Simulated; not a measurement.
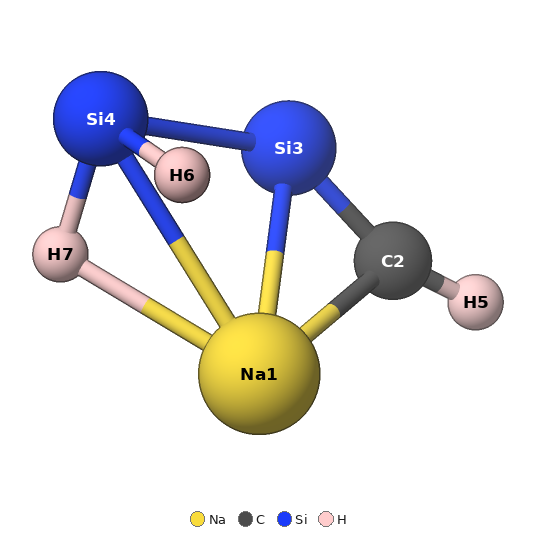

Atoms carry their numbers in the input. The geometry was computed by an optimisation with PBE-D4/def2-SVP. No frequency run is at hand to confirm it as a minimum.

Which bond is the longest?

Na1–Si4, 3.193 Å.

What is the dihedral angle Si4–Na1–C2–Si3?

1° in size, that is syn (eclipsed).

Timing: the calculation behind this (7 atoms in its input) took 46 s on 2 threads of Arm Neoverse V1. The host was shared, so the time is rough. The program was a development build.
